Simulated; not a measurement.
# Li/BeS/Li, plane by plane

A film of BeS between Li on both sides, with empty space beyond the electrodes. The picture shows the structure after relaxing the atoms with PBE.

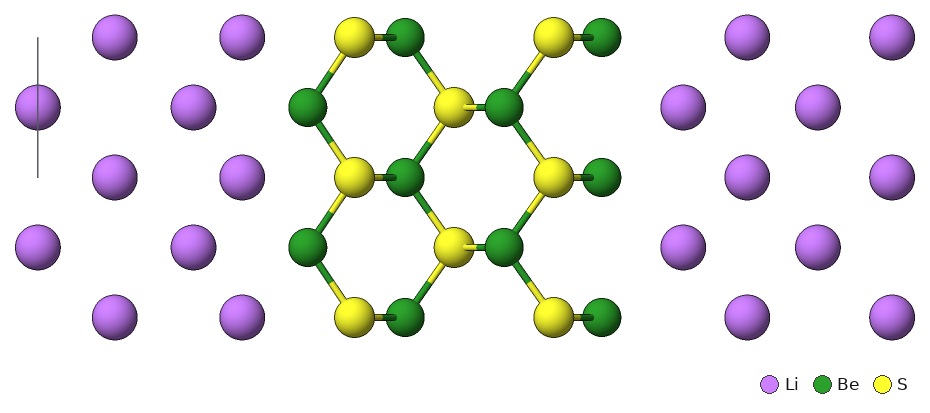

BeS has the zinc-blende structure here. Left to right the picture shows four planes of Li, seven planes that each hold Be or S, and four planes of Li. From its first to its last plane the BeS film measures 7.23 Å. Next to it the electrodes' nearest planes stand 1.61 Å away on the left and 2.00 Å on the right. To share one net in the plane, the materials are stretched (+) or compressed (−) along the interface: BeS by −0.3 %.

| plane | atoms | distance to the next (Å) |
| --- | --- | --- |
| 1 | 1 Li | 1.89 |
| 2 | 1 Li | 1.94 |
| 3 | 1 Li | 1.20 |
| 4 | 1 Li | 1.61 |
| 5 | 1 Be | 1.15 |
| 6 | 1 S | 1.24 |
| 7 | 1 Be | 1.20 |
| 8 | 1 S | 1.23 |
| 9 | 1 Be | 1.22 |
| 10 | 1 S | 1.18 |
| 11 | 1 Be | 2.00 |
| 12 | 1 Li | 1.57 |
| 13 | 1 Li | 1.74 |
| 14 | 1 Li | 1.82 |
| 15 | 1 Li |  |

Cost of the run (relaxation of atoms, PBE, Li8Be4S3, 15 atoms, k-mesh 8×8×1, cutoff 420 eV): 29 s of wall time on 4 threads of Arm Neoverse V2, shared host.
